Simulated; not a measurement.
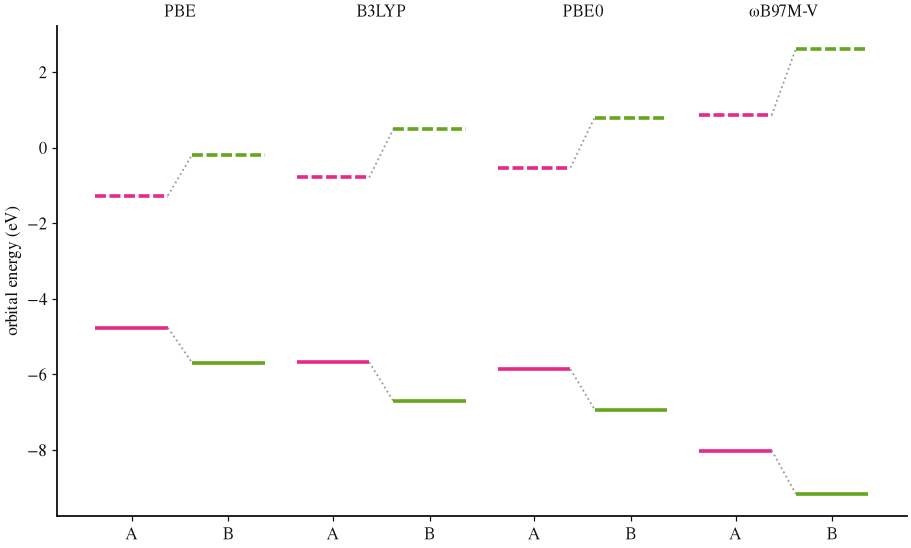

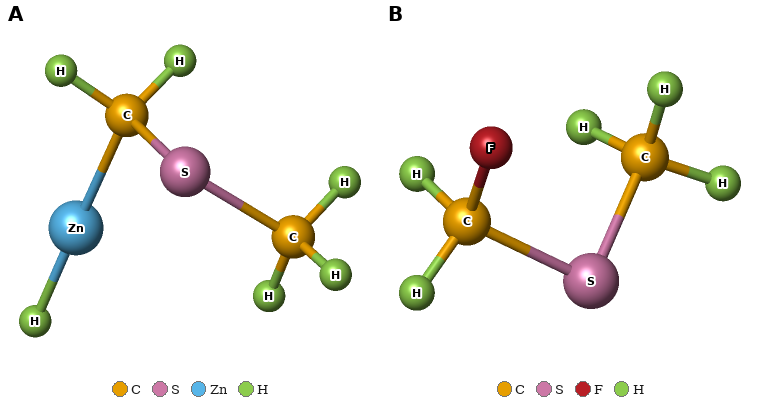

One change: A, C₂H₆SZn (SMILES CS[CH2][ZnH]), becomes B, C₂H₅FS (SMILES CSCF). ZnH on C is replaced by F. HOMO (solid) and LUMO (dashed) computed in def2-TZVPP at PBE0-D4/def2-TZVP geometries, both minima by their frequencies, gas phase. Empty levels above zero depend strongly on the basis.

What does the change do to HOMO and LUMO?

Answer. PBE: the HOMO falls by 0.92 eV, the LUMO rises by 1.08 eV, and the separation goes from 3.50 to 5.50 eV. B3LYP: the HOMO falls by 1.03 eV, the LUMO rises by 1.28 eV, and the separation goes from 4.89 to 7.20 eV. PBE0: the HOMO falls by 1.07 eV, the LUMO rises by 1.33 eV, and the separation goes from 5.33 to 7.73 eV. ωB97M-V: the HOMO falls by 1.15 eV, the LUMO rises by 1.76 eV, and the separation goes from 8.87 to 11.78 eV.

Do the functionals agree on the effect?

Answer. They agree on the direction for both levels; the HOMO shift lies between −1.15 and −0.92 eV and the LUMO shift between 1.08 and 1.76 eV, while the separations themselves differ by up to 6.3 eV between functionals.

Known limits of this run: one conformer of each flexible molecule.
